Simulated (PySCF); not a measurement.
# AlI: what the fields show

```xyz
2

Al    0.0000    0.0000   -2.1161
I     0.0000    0.0000    0.4499
```

Core potentials replace the inner electrons of I.

Computed with PBE0/def2-SVPD, non-relativistic Hamiltonian with scalar-relativistic core potentials where named, at a bond length of 2.566 Å (PySCF).

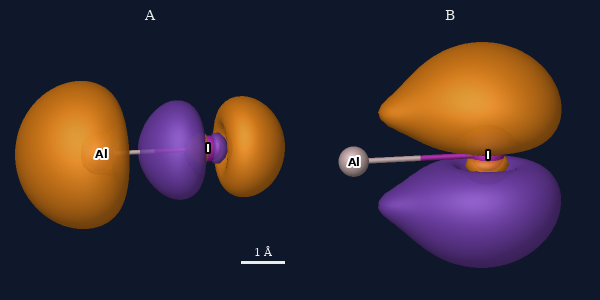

Figure 1. Two frontier orbitals, each drawn at the value that holds 80 % of its norm (orange and purple are the two phases), in no order; of a degenerate pair one member is drawn.

> Name the orbitals and rank them from lowest to highest energy.

Orbital B: π, occupied, −7.71 eV; mainly on I (95 %).
Orbital A: σ, occupied, −6.82 eV; shared between the atoms (Al 65 %, I 35 %).

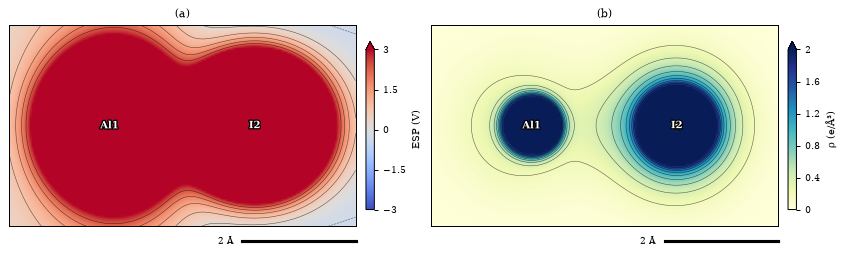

Figure 2. (a) electrostatic potential; (b) electron density on a plane that holds the molecular axis.

> Describe what can be read from this map.

- The plane passes through Al and I nuclei.
- Al–I (2.57 Å): the density is about 0.49 e/Å³ at the midpoint.
- In this plane, outside the dense part of the molecule, the potential is most negative (−0.3 V) near I2.

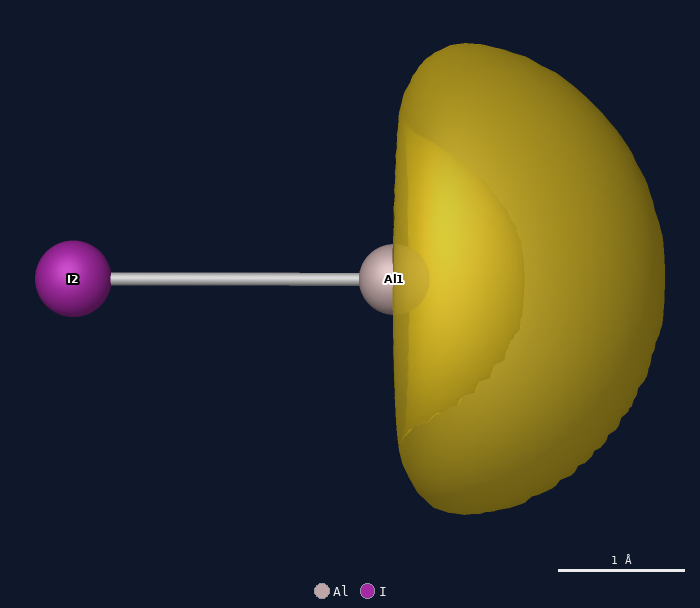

Figure 3. Isosurface of the ELF at 0.85 (yellow), seen from one side. Core shells and regions of very low density are left out.

> What do the ELF domains correspond to?

The surface consists of one lobe on Al, pointing away from the bonds (lone pairs). Along the contacts the grid gives the following. Al–I (2.57 Å): the ELF peaks at about 0.80 in the valence shell of I, 1.3 Å from its nucleus, and is about 0.80 at the midpoint.

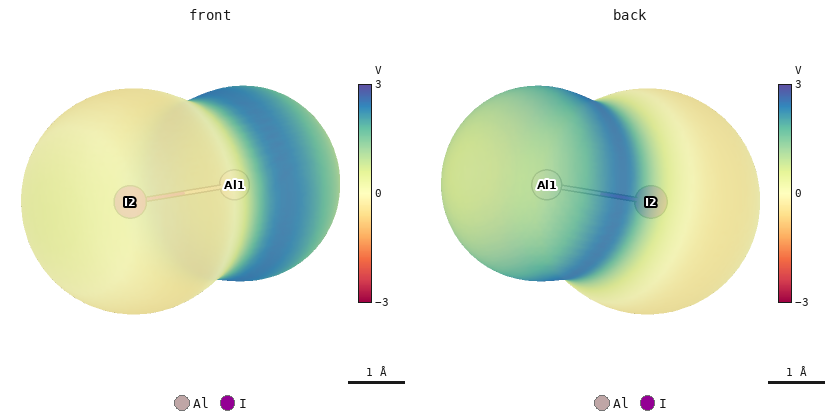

Figure 4. The electrostatic potential painted on the density surface at 0.004 e/bohr³, seen from the front and from behind; red is negative and blue positive.

> Where is the surface potential most negative and most positive?

The most negative region (about −0.3 V, or −7 kcal/mol for a unit charge) lies over I2, the most positive (about +2.5 V, or +58 kcal/mol for a unit charge) over Al1. I2 shows a σ-hole: about +0.4 V, or +9 kcal/mol for a unit charge at the tip opposite its bond, against about −0.3 V on its flanks.
